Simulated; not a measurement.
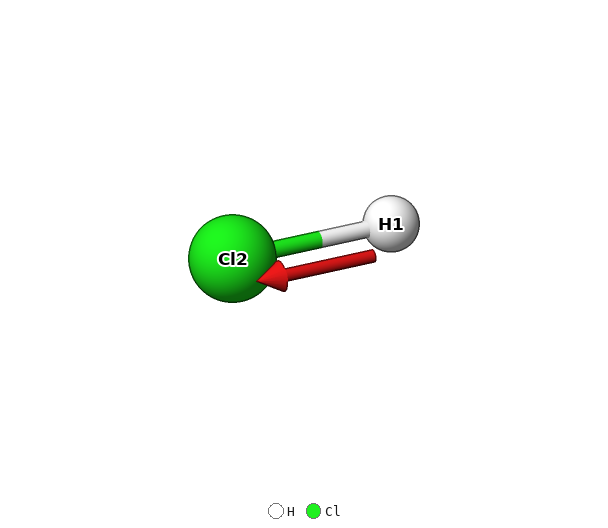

The arrows show one normal mode. Harmonic vibrations computed with RKS PBE0-D4/def2-TZVP at a stationary point of the same level.

What kind of motion is it?

Answer. Mostly Cl–H stretching.

At what wavenumber does it lie?

Answer. 2998 cm⁻¹; it is mode 1 of 1 counted from the lowest.

Cost: the PBE0-D4/def2-TZVP vibrational analysis behind this (2 atoms in its input) took 1.2 s (wall time) on 4 threads of AMD EPYC 7R13. The host was shared, so the time is rough. The program was a development build.
